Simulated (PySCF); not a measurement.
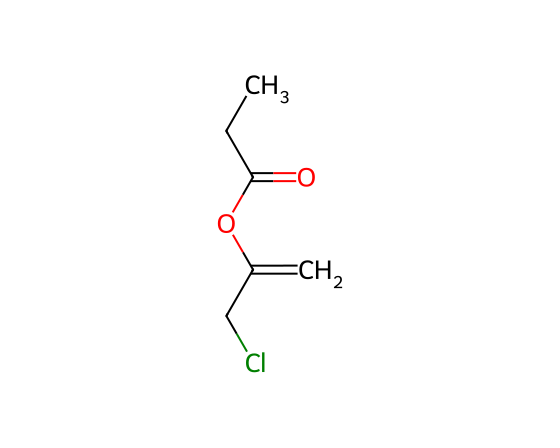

The drawing above gives the connectivity. The computed structure is the end point of a PBE0-D3(BJ)/def2-SVP optimisation. No frequency run is at hand to confirm it as a minimum.

Describe the 3D structure.

The molecule is C6H9ClO2. Its SMILES string is `C=C(CCl)OC(=O)CC`. It has no ring. Among its groups: ester, alkene, C–Cl bond. This geometry has C1 symmetry. Coordination: 3 C trigonal planar; 3 C tetrahedral; 1 O bent.

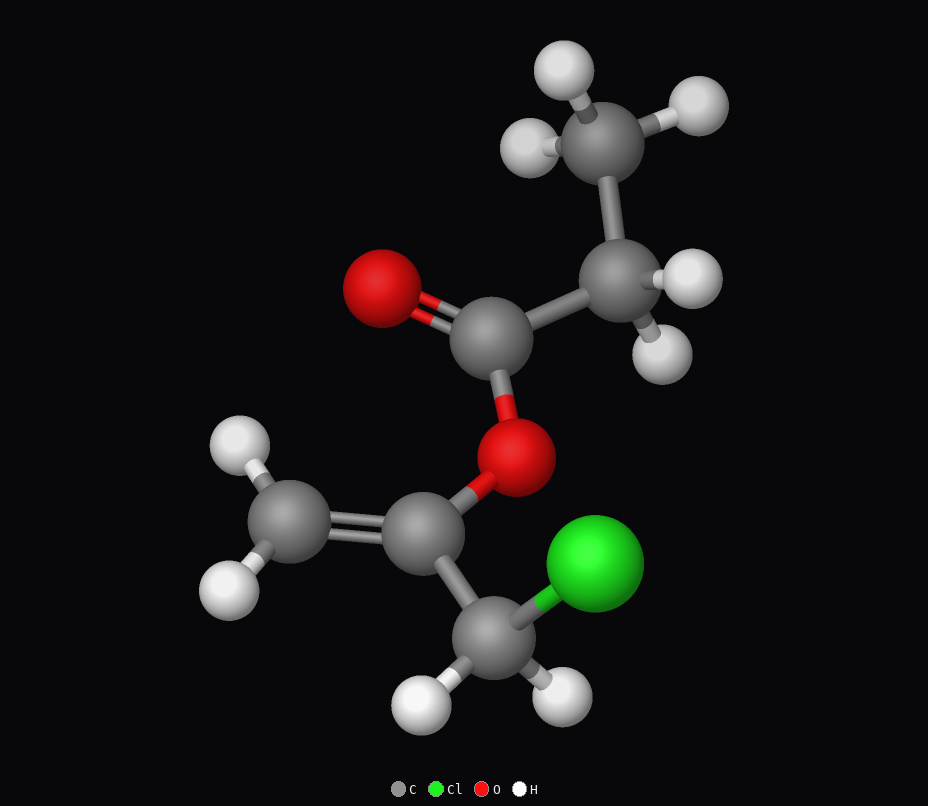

Timing: the PBE0-D3(BJ)/def2-SVP geometry optimisation behind this (18 atoms in its input) took 5 min of wall time on one thread of Arm Neoverse N1, with a peak memory of 0.72 GiB. The host was shared, so the time is rough.
